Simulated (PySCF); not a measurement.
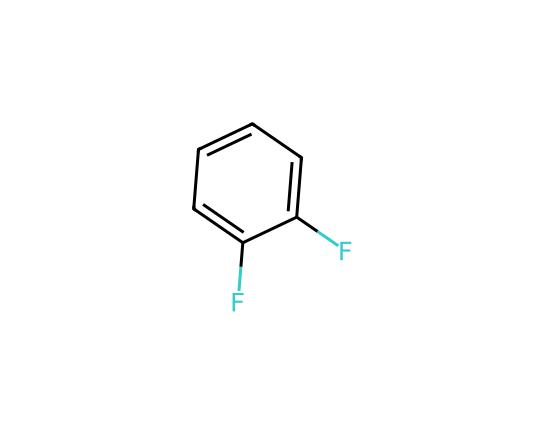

Figure drawn from computed geometries.

Skeletal drawing of a molecule.

### Transcribe the drawing into SMILES.

Fc1ccccc1F

### What is the molecular formula?

C6H4F2.

### An optimisation with PBE0-D3(BJ)/def2-SVP gave a structure of which point group?

C2v.

Cost: the PBE0-D3(BJ)/def2-SVP geometry optimisation behind this (12 atoms in its input) took 34 s on one thread (processor not recorded).
